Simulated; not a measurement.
Run report: SiH₂ClOF, molecular dynamics (part 1 of 3)

SiH₂ClOF, computed with RKS r2SCAN-D4/def2-mTZVP.

It belongs to a series of runs on one base structure; here: dynamics from the start. Figures and captions count atoms from 1; the log counts them from 0 in places.

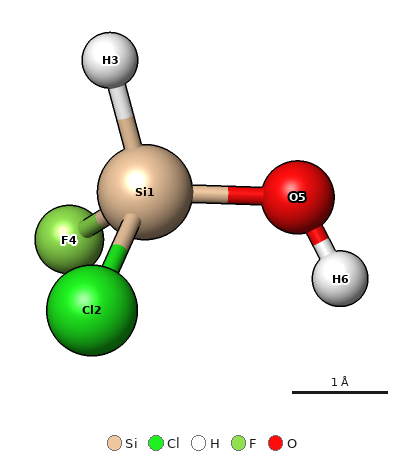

Figure 1. The input geometry (ball-and-stick view, seen at a tilt; atoms are numbered from 1 in the order of the input).

## Input file
```yaml
crystal:
  periodic: [false, false, false]
  atoms:
    - { symbol: Si, position_ang: [0.032366, -0.042874, 0.053095] }
    - { symbol: Cl, position_ang: [0.073974, 0.096417, 2.10081] }
    - { symbol: H, position_ang: [1.381173, 0.03265, -0.510734] }
    - { symbol: F, position_ang: [-0.818574, 1.206072, -0.459949] }
    - { symbol: O, position_ang: [-0.635419, -1.447101, -0.42282] }
    - { symbol: H, position_ang: [-1.44282, -1.755163, 0.007399] }
basis:
  gaussian: { orbitals: def2-mTZVP }
hamiltonian:
  xc: r2scan
  dispersion: d4
md:
  timestep: 1.0
  n_steps: 100
  ensemble: nvt_nose_hoover
  temperature: 700.0
  initial_velocities: maxwell_boltzmann
  seed: 145220
  nose_hoover: { tau: 50.0, chain_length: 3 }
  masses: [{ species: H, mass: 10.0 }]
```

Machine: 2 threads of Arm Neoverse V2, 24 GiB of memory available, shared host.

Run as:
```bash
dft run input.yaml --threads 2 --pin off --max-ram 3072MiB --backend cpu --events-out ev --progress --plain --runs-dir out
```

## Output
```
Engine: dft, aarch64-unknown-linux-gnu
Functional definition: r2SCAN
  parameter k0 = 0.174
  parameter k1 = 0.065
  parameter a1 = 4.9479
  exchange = r2scan_x(k0 = k0, k1 = k1, a1 = a1)
  correlation = r2scan_c
826 factors; their error is unknown
mean field evaluation 1: about -25193.8297 eV, gradient 6.4e1 eV
mean field evaluation 2: about -25175.2632 eV, gradient 1.2e2 eV
mean field evaluation 4: about -25199.8954 eV, gradient 7.2e0 eV
mean field evaluation 8: about -25199.9693 eV, gradient 1.3e-1 eV
mean field evaluation 16: about -25199.9552 eV, gradient 3.9e-5 eV
mean field -25199.95519489 eV, -926.0812722692 hartree, gradient 3.9e-5 eV, S^2 0.000000; 0 other end points of the search recorded, 0 dependent functions left out
the calculation of the forces begins
reference -25199.95520430 eV, -926.0812726150 hartree; 25, 25 occupied and 68, 68 virtual orbitals, 826 factors
md step     0: t =     0.00 fs  T =   700.0 K  F+E_penalty+E_count = -25199.98327675 eV  E_kin = 0.361928 eV  conserved = -25199.62134875 eV  (27 SCF iters)
these checks for a lower state are left out or cut short: starts, cluster_reference, orbital_swaps, neighbouring_geometries, increment
826 factors; their error is unknown
mean field -25199.95318965 eV, -926.0811985779 hartree, gradient 8.7e-6 eV, S^2 0.000000; 0 other end points of the search recorded, 0 dependent functions left out
the calculation of the forces begins
reference -25199.95319906 eV, -926.0811989235 hartree; 25, 25 occupied and 68, 68 virtual orbitals, 826 factors
md step     1: t =     1.00 fs  T =   696.1 K  F+E_penalty+E_count = -25199.98124947 eV  E_kin = 0.359918 eV  conserved = -25199.62133159 eV  (31 SCF iters)
[... from here on the SCF iterations and repeated set-up lines of each step are left out, up to the last step ...]
md step     2: t =     2.00 fs  T =   684.7 K  F+E_penalty+E_count = -25199.97532253 eV  E_kin = 0.354037 eV  conserved = -25199.62128757 eV  (31 SCF iters)
md step     3: t =     3.00 fs  T =   667.2 K  F+E_penalty+E_count = -25199.96618398 eV  E_kin = 0.344967 eV  conserved = -25199.62122763 eV  (30 SCF iters)
md step     4: t =     4.00 fs  T =   645.3 K  F+E_penalty+E_count = -25199.95477168 eV  E_kin = 0.333637 eV  conserved = -25199.62116649 eV  (31 SCF iters)
md step     5: t =     5.00 fs  T =   620.8 K  F+E_penalty+E_count = -25199.94204259 eV  E_kin = 0.320997 eV  conserved = -25199.62111843 eV  (31 SCF iters)
md step     6: t =     6.00 fs  T =   595.3 K  F+E_penalty+E_count = -25199.92875643 eV  E_kin = 0.307806 eV  conserved = -25199.62109113 eV  (31 SCF iters)
md step     7: t =     7.00 fs  T =   569.6 K  F+E_penalty+E_count = -25199.91535008 eV  E_kin = 0.294507 eV  conserved = -25199.62108515 eV  (30 SCF iters)
md step     8: t =     8.00 fs  T =   543.9 K  F+E_penalty+E_count = -25199.90193147 eV  E_kin = 0.281220 eV  conserved = -25199.62109352 eV  (30 SCF iters)
md step     9: t =     9.00 fs  T =   518.0 K  F+E_penalty+E_count = -25199.88838292 eV  E_kin = 0.267842 eV  conserved = -25199.62110626 eV  (31 SCF iters)
md step    10: t =    10.00 fs  T =   491.6 K  F+E_penalty+E_count = -25199.87451557 eV  E_kin = 0.254195 eV  conserved = -25199.62111412 eV  (32 SCF iters)
md step    11: t =    11.00 fs  T =   464.5 K  F+E_penalty+E_count = -25199.86021249 eV  E_kin = 0.240171 eV  conserved = -25199.62111209 eV  (32 SCF iters)
md step    12: t =    12.00 fs  T =   436.7 K  F+E_penalty+E_count = -25199.84551123 eV  E_kin = 0.225806 eV  conserved = -25199.62109974 eV  (30 SCF iters)
md step    13: t =    13.00 fs  T =   408.7 K  F+E_penalty+E_count = -25199.83061171 eV  E_kin = 0.211298 eV  conserved = -25199.62108066 eV  (29 SCF iters)
md step    14: t =    14.00 fs  T =   380.9 K  F+E_penalty+E_count = -25199.81582023 eV  E_kin = 0.196944 eV  conserved = -25199.62106016 eV  (30 SCF iters)
md step    15: t =    15.00 fs  T =   354.1 K  F+E_penalty+E_count = -25199.80145985 eV  E_kin = 0.183059 eV  conserved = -25199.62104458 eV  (31 SCF iters)
md step    16: t =    16.00 fs  T =   328.6 K  F+E_penalty+E_count = -25199.78777343 eV  E_kin = 0.169878 eV  conserved = -25199.62103842 eV  (31 SCF iters)
md step    17: t =    17.00 fs  T =   304.6 K  F+E_penalty+E_count = -25199.77484968 eV  E_kin = 0.157485 eV  conserved = -25199.62104377 eV  (27 SCF iters)
md step    18: t =    18.00 fs  T =   281.9 K  F+E_penalty+E_count = -25199.76258897 eV  E_kin = 0.145778 eV  conserved = -25199.62105955 eV  (30 SCF iters)
md step    19: t =    19.00 fs  T =   260.1 K  F+E_penalty+E_count = -25199.75072121 eV  E_kin = 0.134485 eV  conserved = -25199.62108094 eV  (31 SCF iters)
md step    20: t =    20.00 fs  T =   238.4 K  F+E_penalty+E_count = -25199.73888095 eV  E_kin = 0.123243 eV  conserved = -25199.62110067 eV  (31 SCF iters)
md step    21: t =    21.00 fs  T =   216.1 K  F+E_penalty+E_count = -25199.72672832 eV  E_kin = 0.111712 eV  conserved = -25199.62110930 eV  (31 SCF iters)
md step    22: t =    22.00 fs  T =   192.9 K  F+E_penalty+E_count = -25199.71409639 eV  E_kin = 0.099721 eV  conserved = -25199.62109877 eV  (31 SCF iters)
md step    23: t =    23.00 fs  T =   169.0 K  F+E_penalty+E_count = -25199.70111940 eV  E_kin = 0.087394 eV  conserved = -25199.62106517 eV  (31 SCF iters)
md step    24: t =    24.00 fs  T =   145.5 K  F+E_penalty+E_count = -25199.68829210 eV  E_kin = 0.075211 eV  conserved = -25199.62101222 eV  (30 SCF iters)
md step    25: t =    25.00 fs  T =   123.7 K  F+E_penalty+E_count = -25199.67641340 eV  E_kin = 0.063947 eV  conserved = -25199.62095153 eV  (31 SCF iters)
md step    26: t =    26.00 fs  T =   105.4 K  F+E_penalty+E_count = -25199.66640756 eV  E_kin = 0.054509 eV  conserved = -25199.62089977 eV  (31 SCF iters)
md step    27: t =    27.00 fs  T =    92.2 K  F+E_penalty+E_count = -25199.65906850 eV  E_kin = 0.047682 eV  conserved = -25199.62087238 eV  (31 SCF iters)
md step    28: t =    28.00 fs  T =    84.9 K  F+E_penalty+E_count = -25199.65482331 eV  E_kin = 0.043903 eV  conserved = -25199.62087692 eV  (31 SCF iters)
md step    29: t =    29.00 fs  T =    83.4 K  F+E_penalty+E_count = -25199.65361559 eV  E_kin = 0.043147 eV  conserved = -25199.62090886 eV  (31 SCF iters)
md step    30: t =    30.00 fs  T =    87.0 K  F+E_penalty+E_count = -25199.65496440 eV  E_kin = 0.044975 eV  conserved = -25199.62095494 eV  (31 SCF iters)
md step    31: t =    31.00 fs  T =    94.2 K  F+E_penalty+E_count = -25199.65816441 eV  E_kin = 0.048730 eV  conserved = -25199.62099846 eV  (31 SCF iters)
md step    32: t =    32.00 fs  T =   104.0 K  F+E_penalty+E_count = -25199.66253635 eV  E_kin = 0.053771 eV  conserved = -25199.62102717 eV  (31 SCF iters)
md step    33: t =    33.00 fs  T =   115.4 K  F+E_penalty+E_count = -25199.66761794 eV  E_kin = 0.059661 eV  conserved = -25199.62103705 eV  (31 SCF iters)
md step    34: t =    34.00 fs  T =   128.1 K  F+E_penalty+E_count = -25199.67323215 eV  E_kin = 0.066241 eV  conserved = -25199.62103222 eV  (30 SCF iters)
md step    35: t =    35.00 fs  T =   142.3 K  F+E_penalty+E_count = -25199.67943040 eV  E_kin = 0.073574 eV  conserved = -25199.62102159 eV  (28 SCF iters)
md step    36: t =    36.00 fs  T =   158.2 K  F+E_penalty+E_count = -25199.68635850 eV  E_kin = 0.081822 eV  conserved = -25199.62101431 eV  (31 SCF iters)
md step    37: t =    37.00 fs  T =   176.2 K  F+E_penalty+E_count = -25199.69411171 eV  E_kin = 0.091100 eV  conserved = -25199.62101684 eV  (31 SCF iters)
md step    38: t =    38.00 fs  T =   196.1 K  F+E_penalty+E_count = -25199.70263237 eV  E_kin = 0.101382 eV  conserved = -25199.62103058 eV  (31 SCF iters)
md step    39: t =    39.00 fs  T =   217.5 K  F+E_penalty+E_count = -25199.71168256 eV  E_kin = 0.112462 eV  conserved = -25199.62105207 eV  (31 SCF iters)
md step    40: t =    40.00 fs  T =   239.8 K  F+E_penalty+E_count = -25199.72089391 eV  E_kin = 0.124004 eV  conserved = -25199.62107417 eV  (31 SCF iters)
md step    41: t =    41.00 fs  T =   262.3 K  F+E_penalty+E_count = -25199.72987654 eV  E_kin = 0.135643 eV  conserved = -25199.62108858 eV  (31 SCF iters)
md step    42: t =    42.00 fs  T =   284.5 K  F+E_penalty+E_count = -25199.73835157 eV  E_kin = 0.147119 eV  conserved = -25199.62108826 eV  (31 SCF iters)
md step    43: t =    43.00 fs  T =   306.3 K  F+E_penalty+E_count = -25199.74626565 eV  E_kin = 0.158385 eV  conserved = -25199.62107009 eV  (31 SCF iters)
md step    44: t =    44.00 fs  T =   328.2 K  F+E_penalty+E_count = -25199.75384498 eV  E_kin = 0.169671 eV  conserved = -25199.62103666 eV  (30 SCF iters)
md step    45: t =    45.00 fs  T =   350.9 K  F+E_penalty+E_count = -25199.76155841 eV  E_kin = 0.181445 eV  conserved = -25199.62099670 eV  (30 SCF iters)
md step    46: t =    46.00 fs  T =   375.8 K  F+E_penalty+E_count = -25199.76998357 eV  E_kin = 0.194294 eV  conserved = -25199.62096337 eV  (30 SCF iters)
md step    47: t =    47.00 fs  T =   403.7 K  F+E_penalty+E_count = -25199.77960629 eV  E_kin = 0.208723 eV  conserved = -25199.62094934 eV  (31 SCF iters)
md step    48: t =    48.00 fs  T =   435.1 K  F+E_penalty+E_count = -25199.79061961 eV  E_kin = 0.224956 eV  conserved = -25199.62096219 eV  (31 SCF iters)
md step    49: t =    49.00 fs  T =   469.6 K  F+E_penalty+E_count = -25199.80279743 eV  E_kin = 0.242805 eV  conserved = -25199.62100096 eV  (31 SCF iters)
md step    50: t =    50.00 fs  T =   506.1 K  F+E_penalty+E_count = -25199.81549857 eV  E_kin = 0.261660 eV  conserved = -25199.62105607 eV  (31 SCF iters)
md step    51: t =    51.00 fs  T =   542.7 K  F+E_penalty+E_count = -25199.82780726 eV  E_kin = 0.280621 eV  conserved = -25199.62111250 eV  (31 SCF iters)
md step    52: t =    52.00 fs  T =   577.7 K  F+E_penalty+E_count = -25199.83876237 eV  E_kin = 0.298716 eV  conserved = -25199.62115500 eV  (31 SCF iters)
md step    53: t =    53.00 fs  T =   609.5 K  F+E_penalty+E_count = -25199.84759556 eV  E_kin = 0.315132 eV  conserved = -25199.62117352 eV  (30 SCF iters)
md step    54: t =    54.00 fs  T =   637.1 K  F+E_penalty+E_count = -25199.85389932 eV  E_kin = 0.329392 eV  conserved = -25199.62116535 eV  (28 SCF iters)
md step    55: t =    55.00 fs  T =   660.3 K  F+E_penalty+E_count = -25199.85768219 eV  E_kin = 0.341419 eV  conserved = -25199.62113488 eV  (31 SCF iters)
md step    56: t =    56.00 fs  T =   679.8 K  F+E_penalty+E_count = -25199.85930888 eV  E_kin = 0.351491 eV  conserved = -25199.62109186 eV  (30 SCF iters)
md step    57: t =    57.00 fs  T =   696.5 K  F+E_penalty+E_count = -25199.85935393 eV  E_kin = 0.360104 eV  conserved = -25199.62104799 eV  (29 SCF iters)
md step    58: t =    58.00 fs  T =   711.3 K  F+E_penalty+E_count = -25199.85841757 eV  E_kin = 0.367795 eV  conserved = -25199.62101403 eV  (28 SCF iters)
md step    59: t =    59.00 fs  T =   725.2 K  F+E_penalty+E_count = -25199.85695260 eV  E_kin = 0.374968 eV  conserved = -25199.62099700 eV  (29 SCF iters)
md step    60: t =    60.00 fs  T =   738.4 K  F+E_penalty+E_count = -25199.85514612 eV  E_kin = 0.381777 eV  conserved = -25199.62099850 eV  (29 SCF iters)
md step    61: t =    61.00 fs  T =   750.6 K  F+E_penalty+E_count = -25199.85288674 eV  E_kin = 0.388082 eV  conserved = -25199.62101396 eV  (30 SCF iters)
md step    62: t =    62.00 fs  T =   761.1 K  F+E_penalty+E_count = -25199.84983000 eV  E_kin = 0.393513 eV  conserved = -25199.62103390 eV  (30 SCF iters)
md step    63: t =    63.00 fs  T =   769.0 K  F+E_penalty+E_count = -25199.84554699 eV  E_kin = 0.397612 eV  conserved = -25199.62104588 eV  (30 SCF iters)
md step    64: t =    64.00 fs  T =   773.7 K  F+E_penalty+E_count = -25199.83971506 eV  E_kin = 0.400019 eV  conserved = -25199.62104018 eV  (29 SCF iters)
md step    65: t =    65.00 fs  T =   774.9 K  F+E_penalty+E_count = -25199.83227624 eV  E_kin = 0.400632 eV  conserved = -25199.62101401 eV  (28 SCF iters)
md step    66: t =    66.00 fs  T =   773.0 K  F+E_penalty+E_count = -25199.82348994 eV  E_kin = 0.399664 eV  conserved = -25199.62097446 eV  (28 SCF iters)
md step    67: t =    67.00 fs  T =   768.9 K  F+E_penalty+E_count = -25199.81383354 eV  E_kin = 0.397549 eV  conserved = -25199.62093745 eV  (28 SCF iters)
md step    68: t =    68.00 fs  T =   763.4 K  F+E_penalty+E_count = -25199.80377010 eV  E_kin = 0.394717 eV  conserved = -25199.62092100 eV  (30 SCF iters)
md step    69: t =    69.00 fs  T =   756.9 K  F+E_penalty+E_count = -25199.79347931 eV  E_kin = 0.391329 eV  conserved = -25199.62093637 eV  (30 SCF iters)
md step    70: t =    70.00 fs  T =   748.7 K  F+E_penalty+E_count = -25199.78268441 eV  E_kin = 0.387104 eV  conserved = -25199.62098210 eV  (29 SCF iters)
md step    71: t =    71.00 fs  T =   737.5 K  F+E_penalty+E_count = -25199.77067142 eV  E_kin = 0.381334 eV  conserved = -25199.62104323 eV  (30 SCF iters)
md step    72: t =    72.00 fs  T =   721.6 K  F+E_penalty+E_count = -25199.75650719 eV  E_kin = 0.373087 eV  conserved = -25199.62109810 eV  (30 SCF iters)
md step    73: t =    73.00 fs  T =   699.2 K  F+E_penalty+E_count = -25199.73936346 eV  E_kin = 0.361527 eV  conserved = -25199.62112694 eV  (30 SCF iters)
md step    74: t =    74.00 fs  T =   669.6 K  F+E_penalty+E_count = -25199.71881647 eV  E_kin = 0.346212 eV  conserved = -25199.62111880 eV  (28 SCF iters)
md step    75: t =    75.00 fs  T =   633.0 K  F+E_penalty+E_count = -25199.69501858 eV  E_kin = 0.327268 eV  conserved = -25199.62107346 eV  (30 SCF iters)
md step    76: t =    76.00 fs  T =   590.7 K  F+E_penalty+E_count = -25199.66870691 eV  E_kin = 0.305412 eV  conserved = -25199.62099932 eV  (30 SCF iters)
md step    77: t =    77.00 fs  T =   545.1 K  F+E_penalty+E_count = -25199.64107573 eV  E_kin = 0.281826 eV  conserved = -25199.62090967 eV  (30 SCF iters)
md step    78: t =    78.00 fs  T =   498.9 K  F+E_penalty+E_count = -25199.61356844 eV  E_kin = 0.257959 eV  conserved = -25199.62081875 eV  (31 SCF iters)
md step    79: t =    79.00 fs  T =   455.1 K  F+E_penalty+E_count = -25199.58764684 eV  E_kin = 0.235294 eV  conserved = -25199.62073979 eV  (32 SCF iters)
md step    80: t =    80.00 fs  T =   416.1 K  F+E_penalty+E_count = -25199.56457765 eV  E_kin = 0.215135 eV  conserved = -25199.62068311 eV  (31 SCF iters)
md step    81: t =    81.00 fs  T =   383.8 K  F+E_penalty+E_count = -25199.54526389 eV  E_kin = 0.198436 eV  conserved = -25199.62065510 eV  (31 SCF iters)
md step    82: t =    82.00 fs  T =   359.1 K  F+E_penalty+E_count = -25199.53013983 eV  E_kin = 0.185687 eV  conserved = -25199.62065766 eV  (31 SCF iters)
md step    83: t =    83.00 fs  T =   342.1 K  F+E_penalty+E_count = -25199.51914378 eV  E_kin = 0.176888 eV  conserved = -25199.62068694 eV  (32 SCF iters)
md step    84: t =    84.00 fs  T =   331.9 K  F+E_penalty+E_count = -25199.51178133 eV  E_kin = 0.171605 eV  conserved = -25199.62073339 eV  (31 SCF iters)
md step    85: t =    85.00 fs  T =   327.1 K  F+E_penalty+E_count = -25199.50727905 eV  E_kin = 0.169120 eV  conserved = -25199.62078313 eV  (31 SCF iters)
md step    86: t =    86.00 fs  T =   326.2 K  F+E_penalty+E_count = -25199.50480645 eV  E_kin = 0.168649 eV  conserved = -25199.62082086 eV  (31 SCF iters)
md step    87: t =    87.00 fs  T =   328.0 K  F+E_penalty+E_count = -25199.50371623 eV  E_kin = 0.169577 eV  conserved = -25199.62083520 eV  (30 SCF iters)
md step    88: t =    88.00 fs  T =   332.0 K  F+E_penalty+E_count = -25199.50372421 eV  E_kin = 0.171637 eV  conserved = -25199.62082304 eV  (30 SCF iters)
md step    89: t =    89.00 fs  T =   338.4 K  F+E_penalty+E_count = -25199.50495397 eV  E_kin = 0.174959 eV  conserved = -25199.62079309 eV  (30 SCF iters)
md step    90: t =    90.00 fs  T =   348.0 K  F+E_penalty+E_count = -25199.50780473 eV  E_kin = 0.179941 eV  conserved = -25199.62076288 eV  (31 SCF iters)
md step    91: t =    91.00 fs  T =   361.7 K  F+E_penalty+E_count = -25199.51268299 eV  E_kin = 0.186989 eV  conserved = -25199.62075148 eV  (30 SCF iters)
md step    92: t =    92.00 fs  T =   379.5 K  F+E_penalty+E_count = -25199.51971369 eV  E_kin = 0.196240 eV  conserved = -25199.62076937 eV  (30 SCF iters)
md step    93: t =    93.00 fs  T =   401.1 K  F+E_penalty+E_count = -25199.52857841 eV  E_kin = 0.207401 eV  conserved = -25199.62081260 eV  (27 SCF iters)
md step    94: t =    94.00 fs  T =   425.1 K  F+E_penalty+E_count = -25199.53857240 eV  E_kin = 0.219794 eV  conserved = -25199.62086420 eV  (31 SCF iters)
md step    95: t =    95.00 fs  T =   449.9 K  F+E_penalty+E_count = -25199.54886106 eV  E_kin = 0.232611 eV  conserved = -25199.62090228 eV  (30 SCF iters)
md step    96: t =    96.00 fs  T =   474.3 K  F+E_penalty+E_count = -25199.55881575 eV  E_kin = 0.245232 eV  conserved = -25199.62091018 eV  (31 SCF iters)
md step    97: t =    97.00 fs  T =   498.0 K  F+E_penalty+E_count = -25199.56827569 eV  E_kin = 0.257491 eV  conserved = -25199.62088291 eV  (30 SCF iters)
md step    98: t =    98.00 fs  T =   521.7 K  F+E_penalty+E_count = -25199.57763391 eV  E_kin = 0.269763 eV  conserved = -25199.62082769 eV  (31 SCF iters)
md step    99: t =    99.00 fs  T =   547.1 K  F+E_penalty+E_count = -25199.58773321 eV  E_kin = 0.282872 eV  conserved = -25199.62076043 eV  (31 SCF iters)
these checks for a lower state are left out or cut short: starts, cluster_reference, orbital_swaps, neighbouring_geometries, increment
826 factors; their error is unknown
mean field -25199.57195672 eV, -926.0671885262 hartree, gradient 7.4e-6 eV, S^2 0.000000; 0 other end points of the search recorded, 0 dependent functions left out
the calculation of the forces begins
reference -25199.57196598 eV, -926.0671888663 hartree; 25, 25 occupied and 68, 68 virtual orbitals, 826 factors
826 factors; their error is unknown
mean field -25199.57195672 eV, -926.0671885262 hartree, gradient 7.3e-6 eV, S^2 0.000000; 1 other end points of the search recorded, 0 dependent functions left out
the calculation of the forces begins
reference -25199.57196598 eV, -926.0671888663 hartree; 25, 25 occupied and 68, 68 virtual orbitals, 826 factors
md step   100: t =   100.00 fs  T =   576.1 K  F+E_penalty+E_count = -25199.59962530 eV  E_kin = 0.297855 eV  conserved = -25199.62069928 eV  (27 SCF iters)
```

Time and hardware: the r2SCAN-D4/def2-mTZVP dynamics run behind this (6 atoms in its input) needed 3.5 min of wall time on 2 threads of Arm Neoverse V2. The machine was shared, and the program was a development build.
